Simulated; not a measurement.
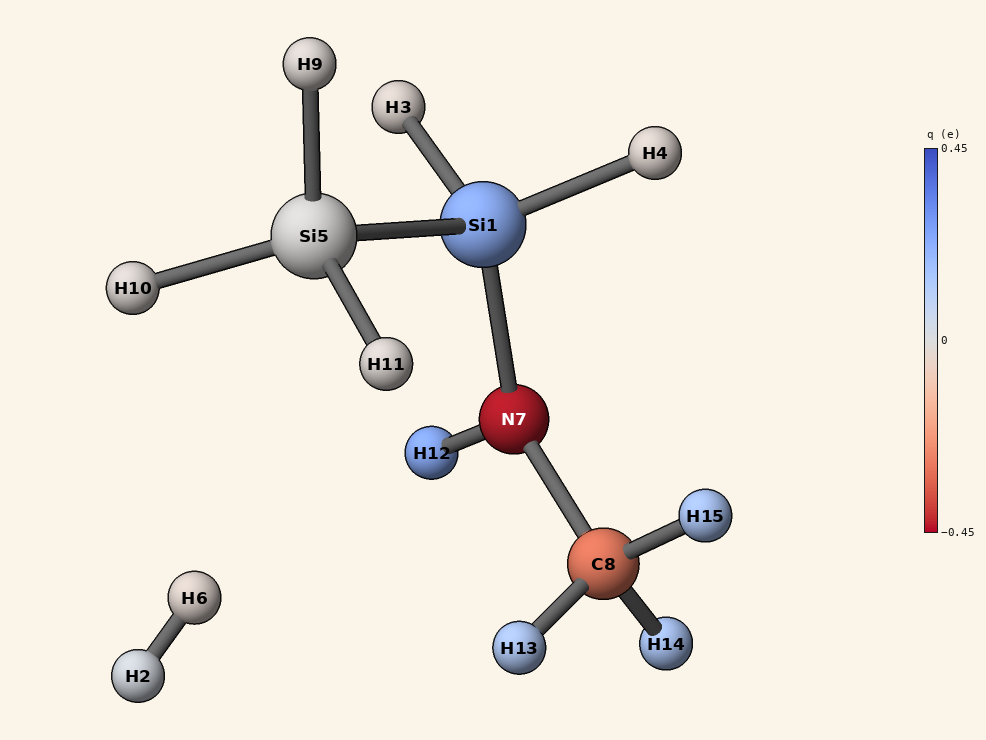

Atoms are coloured by their Mulliken charges. The geometry was computed by an optimisation with PBE0-D4/def2-TZVP. No frequency run is at hand to confirm it as a minimum. Level of theory: RKS PBE0-D4/def2-TZVP.

List the Mulliken charges.

```json
{"atom": "Si1", "value (e)": "0.21"}
{"atom": "H2", "value (e)": "0.02"}
{"atom": "H3", "value (e)": "−0.02"}
{"atom": "H4", "value (e)": "−0.02"}
{"atom": "Si5", "value (e)": "−0.01"}
{"atom": "H6", "value (e)": "−0.03"}
{"atom": "N7", "value (e)": "−0.43"}
{"atom": "C8", "value (e)": "−0.28"}
{"atom": "H9", "value (e)": "−0.02"}
{"atom": "H10", "value (e)": "−0.02"}
{"atom": "H11", "value (e)": "−0.02"}
{"atom": "H12", "value (e)": "0.22"}
{"atom": "H13", "value (e)": "0.12"}
{"atom": "H14", "value (e)": "0.13"}
{"atom": "H15", "value (e)": "0.13"}
```

Mulliken values depend strongly on the basis set and can even reverse the polarity of a bond.

Timing: the PBE0-D4/def2-TZVP run behind this (15 atoms in its input) took 68 s of wall time on 8 threads of Arm Neoverse V1. The command was `dft run in.yaml --threads 8 --pin off --events-out ev --progress --plain --max-ram 19148MiB`. The host was shared with other jobs. The program was a development build.
